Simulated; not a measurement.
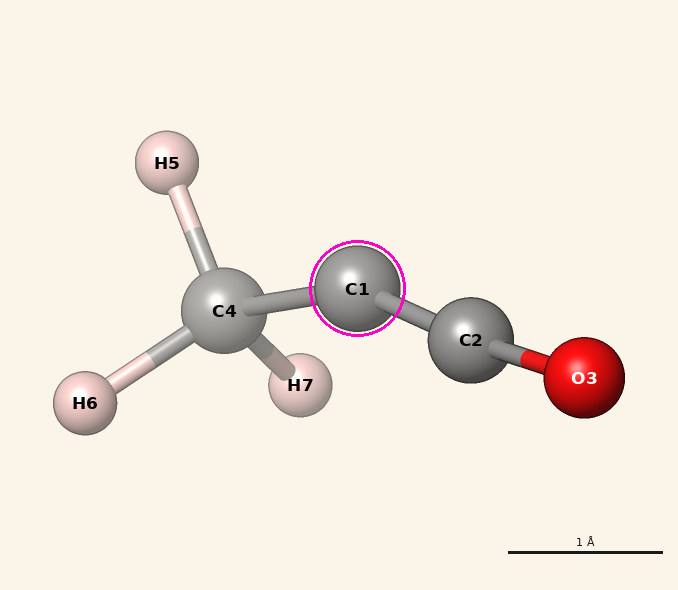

Orthographic view. Depth is shown by fading: the farther an atom, the more it takes the colour of the background. The species has charge −1 and is a spin singlet. The computed structure is the end point of a PBE0-D4/def2-TZVPD optimisation. No frequency run is at hand to confirm it as a minimum.

> Name the neighbours of the circled atom.

The circled atom is C1; it is bonded to C2, C4.

> Which atom is nearest the viewer?

O3, 2.3 Å in front of the mean position.

> Which atom is farthest from the viewer?

H7, 1.6 Å behind the mean position.

> Of C1 and C2, which is nearer the viewer?

C2; the bond to C1 points away from the viewer, so it looks shorter than its 1.24 Å.

A run of the PBE0-D4/def2-TZVPD calculation behind this (7 atoms in its input) took 34 s (wall time) on 2 threads of Arm Neoverse V1. The host was shared, so the time is rough. The program was a development build.
